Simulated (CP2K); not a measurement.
**A workflow on GaBrF (SMILES [F][Ga][Br])**

Wanted: a structure relaxation (doublet GaBrF, PM6), then energy and forces (singlet GaBrF+, PM6), then a structure relaxation (singlet GaBrF+, PM6), then energy and forces (doublet GaBrF, PM6) of BrFGa. 

The calculation is run with CP2K 2026.2.

3 further runs of the same task are left out: 1 that didn't finish, 2 set aside as unsound or not needed.

## (1) The molecule

GaBrF has 3 atoms, charge 0, and is taken as a doublet. SMILES: `[F][Ga][Br]`. Geometry: a GFN2-xTB relaxation, a rough one for these elements and not checked as a minimum. The run starts from this shape.

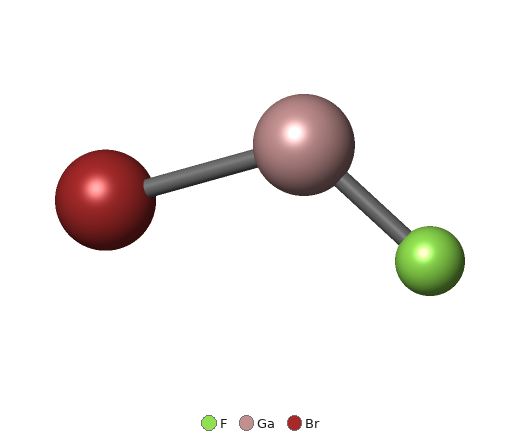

Viewed from a chosen angle; fluorine green, gallium pink, bromine red.

## (2) A structure relaxation at PM6 (run 1)

mol.inp

```
&global
  project_name mol
  run_type GEO_OPT
  print_level LOW
&end global
&force_eval
  method Quickstep
  &dft
    multiplicity 2
    uks T
    &qs
      method PM6
      eps_default 1.0E-10
      &se
        &coulomb
          cutoff [angstrom] 50
          rc_range [angstrom] 0
        &end coulomb
        &exchange
          cutoff [angstrom] 50
          rc_range [angstrom] 0
        &end exchange
      &end se
    &end qs
    &poisson
      periodic NONE
      poisson_solver ANALYTIC
    &end poisson
    &scf
      scf_guess ATOMIC
      eps_scf 1.0E-07
      max_scf 100
      added_mos 2
      &diagonalization
        algorithm STANDARD
      &end diagonalization
      &mixing
        method DIRECT_P_MIXING
        alpha 0.4
      &end mixing
    &end scf
    &print
      &moments
        periodic F
        reference COM
        max_moment 1
      &end moments
      &mulliken OFF
      &end mulliken
      &hirshfeld OFF
      &end hirshfeld
    &end print
  &end dft
  &subsys
    &cell
      abc 11 9.8 9.5
      periodic NONE
    &end cell
    &coord
      F     -1.507800     0.352250    -0.797640
      Ga     0.013330     0.737290     0.094540
      Br     1.494480    -1.089540     0.703100
    &end coord
    &topology
      &center_coordinates
      &end center_coordinates
    &end topology
  &end subsys
&end force_eval
&motion
  &geo_opt
    optimizer LBFGS
    max_iter 100
    max_force 4.5E-04
    rms_force 3.0E-04
  &end geo_opt
  &print
    &trajectory
      &each
        geo_opt 1
      &end each
    &end trajectory
    &forces ON
      &each
        geo_opt 1
      &end each
    &end forces
    &restart OFF
    &end restart
    &restart_history OFF
    &end restart_history
  &end print
&end motion
```

Command:

```
$ OMP_NUM_THREADS=1 cp2k.psmp mol.inp > mol.out
```

Log:

```text
CP2K| version string:                                       CP2K version 2026.2
 CP2K| Input file name                                                   mol.inp

 GLOBAL| Basis set file name                                           BASIS_SET
 GLOBAL| Potential file name                                           POTENTIAL
 GLOBAL| Coordinate file name                                      __STD_INPUT__
 GLOBAL| Method name                                                        CP2K
 GLOBAL| Project name                                                        mol
 GLOBAL| Run type                                                        GEO_OPT
 GLOBAL| FFT library                                                       FFTW3
 GLOBAL| Diagonalization library                                       ScaLAPACK
 GLOBAL| Global print level                                                  LOW
 GLOBAL| Total number of message passing processes                             1
 GLOBAL| Number of threads for this process                                    1
 GLOBAL| CPU model name                                                  UNKNOWN

 GENERATE|  Preliminary Number of Bonds generated:                             0
 GENERATE|  Achieved consistency in connectivity generation.

                                   2008 - 2015

 SEMIEMPIRICAL|                             Coulomb Integral cutoff/taper values
 SEMIEMPIRICAL| Cutoff [a.u.]                                             94.486
 SEMIEMPIRICAL| Taper  [a.u.]                                             94.486
 SEMIEMPIRICAL| Range  [a.u.]                                              0.000

 SEMIEMPIRICAL|                            Exchange Integral cutoff/taper values
 SEMIEMPIRICAL| Cutoff [a.u.]                                             94.486
 SEMIEMPIRICAL| Taper  [a.u.]                                             94.486
 SEMIEMPIRICAL| Range  [a.u.]                                              0.000

 TOTAL NUMBERS AND MAXIMUM NUMBERS

  Total number of            - Atomic kinds:                                   3
                             - Atoms:                                          3
                             - Shell sets:                                     7
                             - Shells:                                         7
                             - Primitive Cartesian functions:                 42
                             - Cartesian basis functions:                     18
                             - Spherical basis functions:                     17

  Maximum angular momentum of the orbital basis functions:                     2

 SCF PARAMETERS         Density guess:                                    ATOMIC
                        --------------------------------------------------------
                        max_scf:                                             100
                        max_scf_history:                                       0
                        max_diis:                                              4
                        --------------------------------------------------------
                        eps_scf:                                        1.00E-07
                        eps_scf_history:                                0.00E+00
                        eps_diis:                                       1.00E-01
                        eps_eigval:                                     1.00E-05
                        --------------------------------------------------------
                        level_shift [a.u.]:                             0.000000
                        added MOs                                         2    2
                        --------------------------------------------------------
                        Mixing method:                           DIRECT_P_MIXING
                        --------------------------------------------------------
                        No outer SCF

 *******************************************************************************
 ***                     STARTING GEOMETRY OPTIMIZATION                      ***
 ***                                 L-BFGS                                  ***
 *******************************************************************************

 L-BFGS| RUNNING THE L-BFGS-B CODE
 L-BFGS| Machine precision = 2.220D-16

 L-BFGS| N =            9    M =            5
 L-BFGS| This problem is unconstrained.

 L-BFGS| At X0         0 variables are exactly at the bounds

 --------------------------
 OPTIMIZATION STEP:      1
 --------------------------

 Extrapolation method: initial_guess

 Spin 1

 Number of electrons:                                                          9
 Number of occupied orbitals:                                                  9
 Number of molecular orbitals:                                                11

 Spin 2

 Number of electrons:                                                          8
 Number of occupied orbitals:                                                  8
 Number of molecular orbitals:                                                10

 Number of orbital functions:                                                 17
 Number of independent orbital functions:                                     17

 SCF WAVEFUNCTION OPTIMIZATION

[... 37 lines left out ...]
  Total energy [eV]:                                         -759.79278481722326
[... 6 lines left out ...]
 SE_DIPOLE| Moment [Debye]         -1.11536692      -1.67050221      -0.81822397
[... 58 lines left out ...]
  Total energy [eV]:                                         -756.11054512307373
[... 6 lines left out ...]
 SE_DIPOLE| Moment [Debye]         -0.79720452       0.47507182      -0.38759777
[... 58 lines left out ...]
  Total energy [eV]:                                         -759.93770740634966
[... 6 lines left out ...]
 SE_DIPOLE| Moment [Debye]         -1.00105810      -1.31637484      -0.71275252
[... 16 lines left out ...]
 OPT| Maximum step size is converged                                          NO
[... 7 lines left out ...]
 OPT| Maximum gradient is converged                                           NO
[... 55 lines left out ...]
  *** SCF run converged in    22 steps ***
[... 12 lines left out ...]
 SE_DIPOLE| Moment [a.u.]          -0.54382338      -0.32812643      -0.34147267
[... 16 lines left out ...]
 OPT| Convergence limit for maximum step size                       0.0030000000
[... 7 lines left out ...]
 OPT| Convergence limit for maximum gradient                        0.0004500000
[... 31 lines left out ...]
  Step     Update method      Time    Convergence         Total energy    Change
[... 36 lines left out ...]
 SE_DIPOLE| Dipole type                                             non-periodic
[... 11 lines left out ...]
 OPT| Total energy [hartree]                                      -27.9290500066
[... 10 lines left out ...]
 OPT| RMS step size is converged                                              NO
[... 7 lines left out ...]
 OPT| RMS gradient is converged                                               NO
[... 59 lines left out ...]
  Heat of formation [kcal/mol]:                               -66.14806268492839
[... 4 lines left out ...]
 SE_DIPOLE| Derivative [a.u.]       0.00000000       0.00000000       0.00000000
[... 18 lines left out ...]
 OPT| Convergence limit for RMS step size                           0.0015000000
[... 7 lines left out ...]
 OPT| Convergence limit for RMS gradient                            0.0003000000
[... 55 lines left out ...]
  Total energy [eV]:                                         -759.98903358913572
[... 6 lines left out ...]
 SE_DIPOLE| Moment [Debye]         -1.35773745      -0.83568904      -0.85448463
[... 16 lines left out ...]
 OPT| Maximum step size is converged                                          NO
[... 7 lines left out ...]
 OPT| Maximum gradient is converged                                           NO
[... 50 lines left out ...]
  *** SCF run converged in    17 steps ***
[... 12 lines left out ...]
 SE_DIPOLE| Moment [a.u.]          -0.52949557      -0.32165500      -0.33273292
[... 16 lines left out ...]
 OPT| Convergence limit for maximum step size                       0.0030000000
[... 7 lines left out ...]
 OPT| Convergence limit for maximum gradient                        0.0004500000
[... 31 lines left out ...]
  Step     Update method      Time    Convergence         Total energy    Change
[... 29 lines left out ...]
 SE_DIPOLE| Dipole type                                             non-periodic
[... 11 lines left out ...]
 OPT| Total energy [hartree]                                      -27.9290954327
[... 10 lines left out ...]
 OPT| RMS step size is converged                                              NO
[... 7 lines left out ...]
 OPT| RMS gradient is converged                                               NO
[... 55 lines left out ...]
  Heat of formation [kcal/mol]:                               -66.17336579736077
[... 4 lines left out ...]
 SE_DIPOLE| Derivative [a.u.]       0.00000000       0.00000000       0.00000000
[... 1 line left out ...]
 ENERGY| Total FORCE_EVAL ( QS ) energy [hartree]            -27.929096793586076

 L-BFGS| At iterate    8    f= -2.79291D+01    |proj g|=  5.23208D-05

 OPT| **************************************************************************
 OPT| Step number                                                              8
 OPT| Optimization method                                                  LBFGS
 OPT| Total energy [hartree]                                      -27.9290967936
 OPT| Effective energy change [hartree]                            -0.0000013609
 OPT| Decrease in energy                                                     YES
 OPT| Used time [s]                                                        0.054
 OPT|
 OPT| Maximum step size                                             0.0019739543
 OPT| Convergence limit for maximum step size                       0.0030000000
 OPT| Maximum step size is converged                                         YES
 OPT|
 OPT| RMS step size                                                 0.0009951519
 OPT| Convergence limit for RMS step size                           0.0015000000
 OPT| RMS step size is converged                                             YES
 OPT|
 OPT| Maximum gradient                                              0.0000523208
 OPT| Convergence limit for maximum gradient                        0.0004500000
 OPT| Maximum gradient is converged                                          YES
 OPT|
 OPT| RMS gradient                                                  0.0000272577
 OPT| Convergence limit for RMS gradient                            0.0003000000
 OPT| RMS gradient is converged                                              YES
 OPT| **************************************************************************
 OPT| Estimated peak process memory after this step [MiB]                    139

 *******************************************************************************
 ***                    GEOMETRY OPTIMIZATION COMPLETED                      ***
 *******************************************************************************

 write_final_structure: Optimization converged, writing XYZ file gladly:
  mol-FINAL-1_8.xyz

 write_final_structure: Optimization converged, writing CIF file gladly:
  mol-FINAL-1_8.cif

 write_final_structure: Done!

                    Reevaluating energy at the minimum

 Extrapolation method: ASPC

 Spin 1

 Number of electrons:                                                          9
 Number of occupied orbitals:                                                  9
 Number of molecular orbitals:                                                11

 Spin 2

 Number of electrons:                                                          8
 Number of occupied orbitals:                                                  8
 Number of molecular orbitals:                                                10

 Number of orbital functions:                                                 17
 Number of independent orbital functions:                                     17

 SCF WAVEFUNCTION OPTIMIZATION

  Step     Update method      Time    Convergence         Total energy    Change
  ------------------------------------------------------------------------------
     1 P_Mix/Diag. 0.40E+00    0.0     0.00057745       -27.9290910439 -2.79E+01
     2 P_Mix/Diag. 0.40E+00    0.0     0.00040154       -27.9290928351 -1.79E-06
     3 DIIS/Diag.  0.43E-04    0.0     0.00049092       -27.9290941177 -1.28E-06
     4 DIIS/Diag.  0.34E-04    0.0     0.00007924       -27.9290967417 -2.62E-06
     5 DIIS/Diag.  0.51E-04    0.0     0.00005231       -27.9290966896  5.21E-08
     6 DIIS/Diag.  0.40E-04    0.0     0.00021281       -27.9290967261 -3.65E-08
     7 DIIS/Diag.  0.26E-05    0.0     0.00001464       -27.9290967933 -6.71E-08
     8 DIIS/Diag.  0.12E-05    0.0     0.00000765       -27.9290967935 -2.73E-10
     9 DIIS/Diag.  0.50E-06    0.0     0.00000414       -27.9290967936 -4.48E-11
    10 DIIS/Diag.  0.12E-06    0.0     0.00000069       -27.9290967936 -8.28E-12
    11 DIIS/Diag.  0.95E-07    0.0     0.00000019       -27.9290967936 -6.75E-13
    12 DIIS/Diag.  0.98E-07    0.0     0.00000031       -27.9290967936 -3.91E-14
    13 DIIS/Diag.  0.67E-07    0.0     0.00000028       -27.9290967936 -1.71E-13
    14 DIIS/Diag.  0.57E-07    0.0     0.00000016       -27.9290967936  4.26E-14
    15 DIIS/Diag.  0.47E-07    0.0     0.00000006       -27.9290967936 -6.04E-14

  *** SCF run converged in    15 steps ***

  Core-core repulsion energy [eV]:                            436.73808581146102
  Core Hamiltonian energy [eV]:                             -1244.32923493111252
  Two-electron integral energy [eV]:                           95.20355100493101
  Electronic energy [eV]:                                   -1196.72745942864708

  Total energy [eV]:                                         -759.98937361718595

  Atomic reference energy [eV]:                               757.11982511223096
  Heat of formation [kcal/mol]:                               -66.17336579737416

 SE_DIPOLE| Dipole type                                             non-periodic
 SE_DIPOLE| Moment [a.u.]          -0.52613986      -0.32258442      -0.33097491
 SE_DIPOLE| Moment [Debye]         -1.33731400      -0.81992774      -0.84125422
 SE_DIPOLE| Derivative [a.u.]       0.00000000       0.00000000       0.00000000

 ENERGY| Total FORCE_EVAL ( QS ) energy [hartree]            -27.929096793586062

 MEMORY| Estimated peak process memory [MiB]                                 139

 -------------------------------------------------------------------------------
 -                                                                             -
 -                                T I M I N G                                  -
 -                                                                             -
 -------------------------------------------------------------------------------
 SUBROUTINE                       CALLS  ASD         SELF TIME        TOTAL TIME
                                MAXIMUM       AVERAGE  MAXIMUM  AVERAGE  MAXIMUM
 CP2K                                 1  1.0    0.003    0.003    0.746    0.746
 cp_geo_opt                           1  2.0    0.000    0.000    0.737    0.737
 geoopt_lbfgs                         1  3.0    0.000    0.000    0.736    0.736
 cp_eval_at                          11  4.9    0.002    0.002    0.732    0.732
 qs_energies                         11  6.8    0.001    0.001    0.707    0.707
 cp_opt_gopt_step                     8  4.0    0.002    0.002    0.684    0.684
 qs_forces                           10  6.0    0.001    0.001    0.679    0.679
 scf_env_do_scf                      11  7.8    0.000    0.000    0.667    0.667
 scf_env_do_scf_inner_loop          220  8.9    0.017    0.017    0.667    0.667
 qs_scf_new_mos                     220  9.9    0.004    0.004    0.487    0.487
 calculate_dm_sparse                460 10.9    0.002    0.002    0.348    0.348
 cp_dbcsr_plus_fm_fm_t              460 11.9    0.005    0.005    0.343    0.343
 dbcsr_multiply_generic             460 12.9    0.016    0.016    0.261    0.261
 rebuild_ks_matrix                  230 10.7    0.001    0.001    0.142    0.142
 build_se_fock_matrix               230 11.7    0.004    0.004    0.141    0.141
 -------------------------------------------------------------------------------

 -------------------------------------------------------------------------------
```

It took 1.1 s on 1 thread of Arm Neoverse N1, shared host; peak memory 0.14 GiB.

Step by step:

```csv
step,energy from the first frame kept (eV),largest force (eV/Å)
1,0.0000,1.3053
2,-0.0491,0.1769
3,-0.0504,0.0555
4,-0.0506,0.0399
5,-0.0513,0.0543
6,-0.0516,0.0293
7,-0.0516,0.0495
8,-0.0517,0.0031
9,-0.0517,0.0031
```

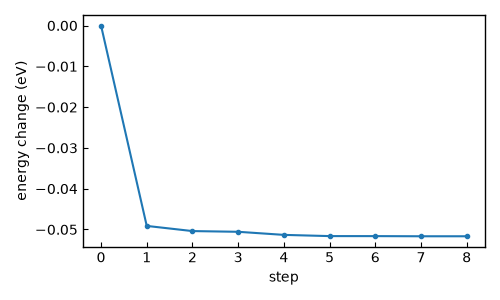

Energy along the run.

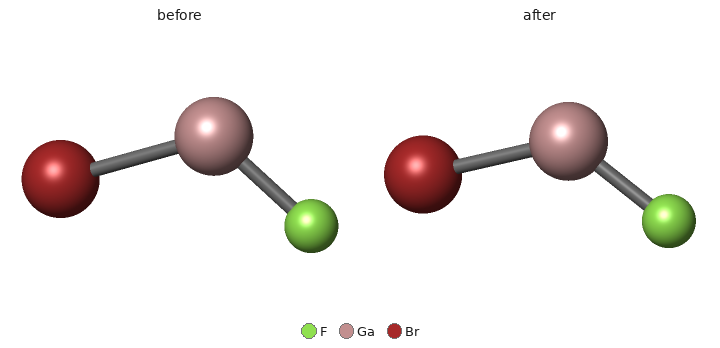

Before and after, at one scale.

After the run. Bond lengths: F1–Ga2 1.749 Å, Ga2–Br3 2.265 Å. Angles: F1–Ga2–Br3 125.8°.

(Part 1 of 2 ends here.)
